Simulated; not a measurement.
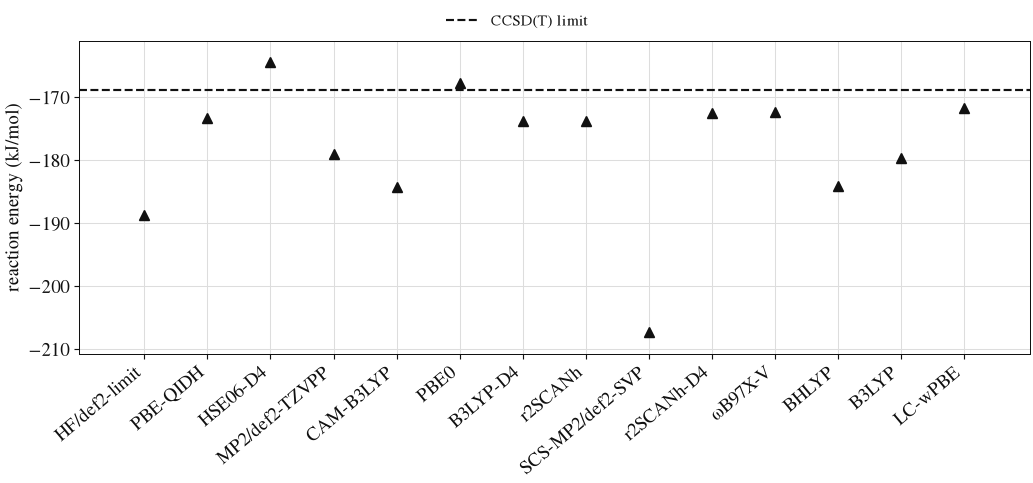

Electronic reaction energy of CH₇BOSi (CB[SiH2]O) + H₂O (O) → CH₅BO (CBO) + SiH₄O (O[SiH3]) (SMILES in brackets) at several levels (functionals in def2-TZVPP unless a basis is named), isolated molecules at PBE0-D4 triple-zeta geometries, minima by their frequencies, no zero-point or thermal terms. The line is frozen-core CCSD(T) at the basis limit (MP2 extrapolated from triple and quadruple zeta, plus CCSD(T) less MP2 in a smaller set). PBE-QIDH holds a correlation term that converges slowly with the basis, so part of the distance to the limit is basis error. No dispersion term is added to PBE-QIDH, CAM-B3LYP, PBE0, r2SCANh, BHLYP, B3LYP and LC-wPBE. The distance of MP2/def2-TZVPP and SCS-MP2/def2-SVP to the limit includes basis error. The limit lies 5.0 kJ/mol from CCSD(T)/def2-TZVPP, so the line itself is uncertain by a part of that.

What do zero-point energy and temperature add?

Answer. Zero-point change 5.3 kJ/mol; at 298.15 K and 1 bar the CCSD(T) limit plus thermal terms gives an enthalpy of reaction of −168.3 and a free energy of −167.9 kJ/mol (harmonic PBE0-D4 modes, ideal gas).

What range do the values span, the line included?

Answer. From −207.3 kJ/mol (SCS-MP2/def2-SVP) to −164.5 kJ/mol (HSE06-D4).

Caveats: one conformer of each flexible molecule.
